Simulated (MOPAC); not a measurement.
**VHSClOF (SMILES [OH][V]([F])(=[S])[Cl]) at PM6-D3H4X**

Aim: the vertical ionisation energy of VHSClOF at PM6-D3H4X, from 2 runs. 

Program for the calculation: MOPAC 23.2.5.

1 further run of the same task is left out (set aside as unsound or not needed).

## (1) The molecule

The species is VHSClOF (6 atoms), meant as a singlet with charge 0. SMILES: `[OH][V]([F])(=[S])[Cl]`. The shape was relaxed beforehand at PM6-D3H4X. This is one conformer, not always the lowest.

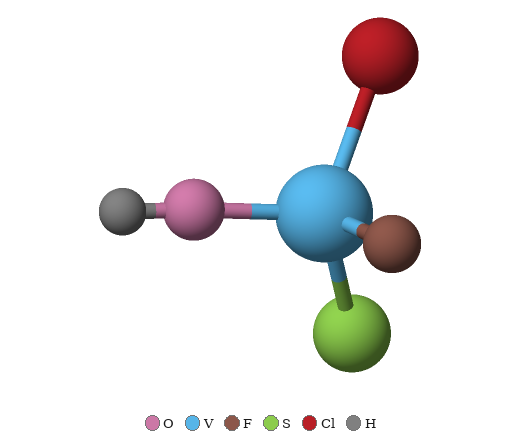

The structure, seen from a chosen angle (oxygen pink, vanadium blue, fluorine brown, sulfur green, chlorine red, hydrogen grey).

## (2) Vibrational wavenumbers at PM6-D3H4X

Contents of mol.mop:

```
PM6-D3H4X FORCE THERMO(200,600,200) AUX(PRECISION=6) T=10M THREADS=1
ClFHOSV

O -0.492471 1 0.261861 1 1.222128 1
V 0.223859 1 -0.023846 1 -0.282485 1
F 1.870441 1 -0.356518 1 -0.029421 1
S -0.658706 1 -1.711836 1 -1.170851 1
Cl 0.226930 1 1.799012 1 -1.472405 1
H -0.904238 1 0.364714 1 2.036660 1
```

Command:

```bash
$ mopac mol.mop
```

mol.out:

```text
MOPAC v23.2.5
PM6-D3H4X CALCULATION RESULTS
[...]
           Empirical Formula: H O V F S Cl  =     6 atoms
      MOLECULAR POINT GROUP   :   C1
[...]
 DIPOLE           X         Y         Z       TOTAL
 POINT-CHG.    -3.911     0.387    -1.800     4.323
 HYBRID        -0.057     0.779    -0.288     0.832
 SUM           -3.968     1.166    -2.089     4.634
          GRADIENT NORM =   0.08225
[...]
          ZERO POINT ENERGY       9.801 KCAL/MOL
[...]
 FREQUENCY           124.62         V 2 -- Cl5         +31.2% (113.4%)      0.1%
[...]
 FREQUENCY           136.11         O 1 -- V 2         +36.2% (146.2%)      3.9%
[...]
 FREQUENCY           682.29         O 1 -- H 6         +53.4% ( 88.5%)     12.3%
[...]
 FREQUENCY           704.27         O 1 -- V 2         +46.8% ( 88.2%)     92.7%
[...]
 FREQUENCY           745.34         O 1 -- H 6         +95.5% ( 98.8%)      0.3%
[...]
 FREQUENCY          2490.70         O 1 -- H 6         +99.6% (100.0%)    100.0%
[...]
   TEMP. (K)   PARTITION FUNCTION   H.O.F.    ENTHALPY  HEAT CAPACITY ENTROPY
                                   KCAL/MOL   CAL/MOLE    CAL/K/MOL  CAL/K/MOL
 298.00  VIB.     0.3983D+02                  2658.3217    15.7482    16.2426
         ROT.     0.3236D+06                   888.2803     2.9808    28.1932
         INT.     0.1289D+08                  3546.6020    18.7290    44.4359
         TRA.     0.1856D+28                  1480.4672     4.9680    41.0117
         TOT.                     -157.978    5027.0691    23.6970    85.4476
 200.00  VIB.     0.8659D+01                  1268.8049    12.3464    10.6337
         ROT.     0.1779D+06                   596.1613     2.9808    27.0046
[...]
           FORCE CONSTANT IN CARTESIAN COORDINATES (Millidynes/A)
    ATOM   CHEMICAL       X               Y               Z
   NUMBER   SYMBOL  FORCE CONSTANT  FORCE CONSTANT  FORCE CONSTANT
      1       O        5.893790        0.771764        0.767156
      2       V        5.002152        3.766174        3.722915
      3       F        0.426277        2.538013        0.181618
      4       S        0.518625        0.748310        2.407581
      5      Cl        0.257948        0.264704        1.076313
      6       H        3.512653        0.271045        0.268967
[...]
 * JOB ENDED NORMALLY *
[...]
```

It took 0.36 s on 1 thread of Intel Xeon Platinum 8259CL at 2.50GHz (Skylake/Cascade Lake), shared host.

## (3) The doublet cation: the energy at PM6-D3H4X

Contents of clfhosv.mop:

```
PM6-D3H4X DISP CHARGE=1 1SCF DOUBLET AUX(PRECISION=6) THREADS=1
job ClFHOSV

O     -0.492471 1     0.261861 1     1.222128 1
V      0.223859 1    -0.023846 1    -0.282485 1
F      1.870441 1    -0.356518 1    -0.029421 1
S     -0.658706 1    -1.711836 1    -1.170851 1
Cl     0.226930 1     1.799012 1    -1.472405 1
H     -0.904238 1     0.364714 1     2.036660 1
```

Command:

```bash
$ mopac clfhosv.mop
```

clfhosv.out:

```text
MOPAC v23.2.5
PM6-D3H4X CALCULATION RESULTS

 *  PM6-D3H4   - CORRECT DISPERSION AND HYDROGEN BOND TERMS USING THE D3H4 METHOD
 *  DOUBLET    - SPIN STATE DEFINED AS A DOUBLET
 *
 *
 *
 *                 CHARGE ON SYSTEM = +1
 *
 *
 *
 *  1SCF       - DO 1 SCF AND THEN STOP
 *  THREADS=1  - MULTI-THREADING NOT USED
 *  AUX        - OUTPUT AUXILIARY INFORMATION
 *  DISP       - PRINT DISPERSION AND HYDROGEN BOND ENERGIES
PM6-D3H4X DISP CHARGE=1 1SCF DOUBLET AUX(PRECISION=6) THREADS=1
 job ClFHOSV

   ATOM   CHEMICAL          X               Y               Z
  NUMBER   SYMBOL      (ANGSTROMS)     (ANGSTROMS)     (ANGSTROMS)

     1       O         -0.49247100  *   0.26186100  *   1.22212800  *
     2       V          0.22385900  *  -0.02384600  *  -0.28248500  *
     3       F          1.87044100  *  -0.35651800  *  -0.02942100  *
     4       S         -0.65870600  *  -1.71183600  *  -1.17085100  *
     5      Cl          0.22693000  *   1.79901200  *  -1.47240500  *
     6       H         -0.90423800  *   0.36471400  *   2.03666000  *

          CARTESIAN COORDINATES

    NO.       ATOM           X           Y           Z

     1         O         -0.4925      0.2619      1.2221
     2         V          0.2239     -0.0238     -0.2825
     3         F          1.8704     -0.3565     -0.0294
     4         S         -0.6587     -1.7118     -1.1709
     5        Cl          0.2269      1.7990     -1.4724
     6         H         -0.9042      0.3647      2.0367

           Empirical Formula: H O V F S Cl  =     6 atoms

      MOLECULAR POINT GROUP   :   C1

 DOUBLET STATE CALCULATION

          UHF CALCULATION, NO. OF ALPHA ELECTRONS =   16
                           NO. OF BETA  ELECTRONS =   15

 -------------------------------------------------------------------------------
 PM6-D3H4X DISP CHARGE=1 1SCF DOUBLET AUX(PRECISION=6) THREADS=1
 job ClFHOSV

     1SCF WAS SPECIFIED, SO BFGS WAS NOT USED
     SCF FIELD WAS ACHIEVED

                              PM6-D3H4X CALCULATION

          FINAL HEAT OF FORMATION =         15.43693 KCAL/MOL =      64.58812 KJ/MOL

          TOTAL ENERGY            =     -30122.74144 KCAL/MOL = ELECTRONIC ENERGY + CORE-CORE REPULSION
          ENERGY OF ATOMS         =      30138.41324 KCAL/MOL
                              SUM =         15.67180 KCAL/MOL
          DISPERSION ENERGY       =         -0.23487 KCAL/MOL
                              SUM =         15.43693 KCAL/MOL = FINAL HEAT OF FORMATION

          TOTAL ENERGY            =      -1306.24570 EV
          ELECTRONIC ENERGY       =      -3268.21975 EV
          CORE-CORE REPULSION     =       1961.97405 EV
          COSMO AREA              =        132.21 SQUARE ANGSTROMS
          COSMO VOLUME            =        123.30 CUBIC ANGSTROMS

          IONIZATION POTENTIAL    =         12.543212 EV
          ALPHA SOMO LUMO (EV)    =        -13.525 -5.389
          BETA  SOMO LUMO (EV)    =        -12.543 -6.164
          NO. OF ALPHA ELECTRONS  =         16
          NO. OF BETA  ELECTRONS  =         15
          MOLECULAR WEIGHT        =        154.4602         POINT GROUP:  C1

          MOLECULAR DIMENSIONS (Angstroms)

            Atom       Atom       Distance
            H     6   Cl     5     3.95604
            S     4   Cl     5     3.15980
            H     6    F     3     2.35179

          SCF CALCULATIONS        =          1

          WALL-CLOCK TIME         =      0.133 SECONDS
          COMPUTATION TIME        =      0.132 SECONDS

   ATOM   CHEMICAL          X               Y               Z
  NUMBER   SYMBOL      (ANGSTROMS)     (ANGSTROMS)     (ANGSTROMS)

     1       O         -0.49247100  *   0.26186100  *   1.22212800  *
     2       V          0.22385900  *  -0.02384600  *  -0.28248500  *
     3       F          1.87044100  *  -0.35651800  *  -0.02942100  *
     4       S         -0.65870600  *  -1.71183600  *  -1.17085100  *
     5      Cl          0.22693000  *   1.79901200  *  -1.47240500  *
     6       H         -0.90423800  *   0.36471400  *   2.03666000  *

                             CARTESIAN COORDINATES

   1    O       -0.492471000     0.261861000     1.222128000
   2    V        0.223859000    -0.023846000    -0.282485000
   3    F        1.870441000    -0.356518000    -0.029421000
   4    S       -0.658706000    -1.711836000    -1.170851000
   5   Cl        0.226930000     1.799012000    -1.472405000
   6    H       -0.904238000     0.364714000     2.036660000

           Empirical Formula: H O V F S Cl  =     6 atoms

      MOLECULAR POINT GROUP   :   C1

          ALPHA EIGENVALUES
 -45.06717 -35.64565 -34.53069 -29.45799 -24.21460 -20.54210 -20.04454 -19.99750
 -19.31073 -18.59304 -17.07489 -15.84574 -15.59649 -13.98689 -13.74001 -13.52503
  -5.38864  -5.34776  -5.14387  -4.80050  -4.46218  -4.02442  -2.06894  -0.92591
  -0.54621   0.56100   9.10964   9.28303   9.62099  10.38532  11.64969  83.58610
  83.64952  83.69775  83.92877  83.92933

           BETA EIGENVALUES
 -45.04763 -35.53151 -29.54066 -26.38348 -24.10416 -20.53080 -20.02277 -19.98823
 -19.19475 -18.51193 -17.08718 -15.89777 -15.59023 -14.64762 -12.54321  -6.16423
  -5.74590  -5.32281  -4.99291  -4.84270  -4.55374  -4.17274  -3.77590  -1.98750
  -0.84191  -0.45993   0.57304   8.04348   8.27456   8.80932   9.85704  83.57048
  83.63825  83.67841  83.91661  83.91706

              NET ATOMIC CHARGES AND DIPOLE CONTRIBUTIONS

  ATOM NO.   TYPE          CHARGE      No. of ELECS.   s-Pop       p-Pop       d-Pop
    1          O          -0.380853        6.3809     1.56946     4.81139
    2          V           1.420572        3.5794     0.72170     0.61389     2.24384
    3          F          -0.281669        7.2817     1.91327     5.36840
    4          S          -0.009976        6.0100     1.93198     3.33141     0.74658
    5         Cl          -0.098585        7.0986     1.99761     5.10004     0.00093
    6          H           0.350511        0.6495     0.64949
 DIPOLE           X         Y         Z       TOTAL
 POINT-CHG.    -2.480    -0.485     2.642     3.656
 HYBRID         0.279    -1.039     0.016     1.076
 SUM           -2.201    -1.524     2.658     3.773

          ATOMIC ORBITAL ELECTRON POPULATIONS

     Atom    s        px        py        pz      x^2-y^2     xz        z^2       yz        xy
    1  O   1.56946   1.65867   1.71178   1.44094
    2  V   0.72170   0.17678   0.21642   0.22069   0.44531   0.42388   0.44384   0.50653   0.42427
    3  F   1.91327   1.73868   1.80168   1.82804
    4  S   1.93198   1.04121   1.17869   1.11151   0.42896   0.07813   0.19598   0.04158   0.00193
    5 Cl   1.99761   1.81369   1.55919   1.72715   0.00020   0.00009   0.00016   0.00031   0.00017
    6  H   0.64949

                    (SZ)    =    0.500000
                    (S**2)  =    1.529867

          ATOMIC ORBITAL SPIN POPULATIONS

    Atom   Total    s     px     py     pz   x^2-y^2  xz     z^2    yz     xy
         Atomic
    1  O  0.0287  0.002  0.010  0.015  0.002
    2  V -0.0632 -0.042  0.011 -0.007  0.010 -0.013  0.003 -0.008 -0.005 -0.013
    3  F  0.0079  0.000 -0.001  0.008  0.001
    4  S  1.0462  0.021  0.737  0.416  0.617 -0.428 -0.078 -0.196 -0.041 -0.001
    5 Cl -0.0166 -0.000 -0.001 -0.001 -0.015  0.000  0.000  0.000  0.000  0.000
    6  H -0.0030 -0.003

 *                    *
 * JOB ENDED NORMALLY *
 *                    *

 TOTAL JOB TIME:             0.14 SECONDS

 == MOPAC DONE ==
```

Wall time 0.18 s (1 thread of Intel Xeon Platinum 8259CL at 2.50GHz (Skylake/Cascade Lake), shared host).

## (4) What came out

At PM6-D3H4X:

```
                                          quantity            value
               run 2, PM6-D3H4X: heat of formation  -158.0 kcal/mol
      run 2, PM6-D3H4X: lowest harmonic wavenumber         125 cm⁻¹
     run 2, PM6-D3H4X: highest harmonic wavenumber        2491 cm⁻¹
               run 2, PM6-D3H4X: zero-point energy      41.0 kJ/mol
                      doublet cation: total energy     -48.00364 Eh
        doublet cation: HOMO energy (over α and β)        -12.54 eV
        doublet cation: LUMO energy (over α and β)         -6.16 eV
                 doublet cation: dispersion energy     -0.98 kJ/mol
                 doublet cation: heat of formation    15.4 kcal/mol
                              doublet cation: ⟨S²⟩            1.530
vertical ionisation energy (to the doublet cation)         7.520 eV
```

**Reading.** Removing an electron at fixed nuclei costs 7.52 eV (726 kJ/mol). All 12 modes (run 2, PM6-D3H4X) are real, so the shape is a minimum at this level. ⟨S²⟩ (doublet cation) is 1.53 where a pure doublet has 0.75: the reference is spin-contaminated.
